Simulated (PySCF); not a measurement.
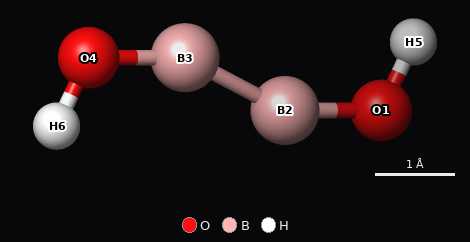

Fig. 1: The structure (ball-and-stick view, seen at a tilt; atoms are numbered from 1 in the order of the input).

## B2H2O2: a changed input and its effect

System: B2H2O2.
Method of run A: RKS PBE-D4/def2-TZVPP, density fitting (PySCF 2.14.0).

The geometry comes from this level: PBE0-D4/def2-TZVP. Text and figures count atoms from 1; the logs count them from 0 in places.

The input, run A:
```python
import json, numpy as np
from pyscf import gto, scf, dft, mp, cc
EV, BOHR = 27.211386245988, 0.529177210903
mol = gto.M(atom="""
O 0.283390 -0.732570 -1.896509
B -0.095518 -0.354430 -0.684986
B 0.095388 0.354504 0.685005
O -0.283520 0.732642 1.896528
H 1.167401 -0.448355 -2.154801
H -1.167529 0.448427 2.154820
""", basis="def2-tzvpp", charge=0, spin=0, max_memory=4335, verbose=0)
def mean_field(mol, dm=None):
    mf = dft.RKS(mol, xc="pbe").density_fit()
    mf.conv_tol = 1e-9; mf.grids.level = 4
    mf.kernel(dm0=dm)
    if not mf.converged: mf = mf.newton().run(mf.mo_coeff, mf.mo_occ)
    assert mf.converged
    return mf
def d4(mol):
    from pyscf.dispersion.dftd4 import DFTD4Dispersion
    real = gto.M(atom=[(mol.atom_pure_symbol(i), mol.atom_coord(i)) for i in range(6)], unit='B', charge=mol.charge, spin=None, basis='def2-svp', verbose=0)
    r = DFTD4Dispersion(real, xc="pbe", atm=True).get_dispersion(grad=True); return r["energy"], r["gradient"]
def energy_and_gradient(mol, dm=None):
    mf = mean_field(mol, dm); e, g = d4(mol)
    return mf, (mf.e_tot + e) * EV, (mf.nuc_grad_method().kernel()[:6] + g) * EV / BOHR
out = {}
mf = mean_field(mol); e = d4(mol)[0]
out.update(energy=(mf.e_tot + e) * EV, converged=True, dispersion=e * EV)
out['s2'] = mf.spin_square()[0]; out['nelec'] = mol.nelec
print(f"Total energy {out['energy']:.6f} eV, <S^2> {out['s2']:.4f}")
json.dump(out, open("out.json", "w"), default=float)
```

Launched with:
```bash
OMP_NUM_THREADS=2 python run.py
```

Hardware: 2 threads of Arm Neoverse V2, 23 GiB of memory available, shared host.

Output (run A):
```
Total energy -5474.023796 eV, <S^2> 0.0000
```

The input of run B differs as follows (lines with − go, lines with + come):
```diff
-    mf = dft.RKS(mol, xc="pbe").density_fit()
+    mf = dft.RKS(mol, xc="b3lypg").density_fit()
-    r = DFTD4Dispersion(real, xc="pbe", atm=True).get_dispersion(grad=True); return r["energy"], r["gradient"]
+    r = DFTD4Dispersion(real, xc="b3lyp", atm=True).get_dispersion(grad=True); return r["energy"], r["gradient"]
```

What does this change do to the results?

The total energies belong to different models, so their difference says nothing on which is more stable or more accurate. The functional changes from PBE to b3lypg.

Output (run B):
```
Total energy -5480.824884 eV, <S^2> 0.0000
```

The two runs side by side:

```tsv
quantity	run A	run B
outcome	converged	converged
total energy (hartree)	−201.166664	−201.416599
basis functions	152	152
wall time (shared host)	8.3 s	8.2 s
```
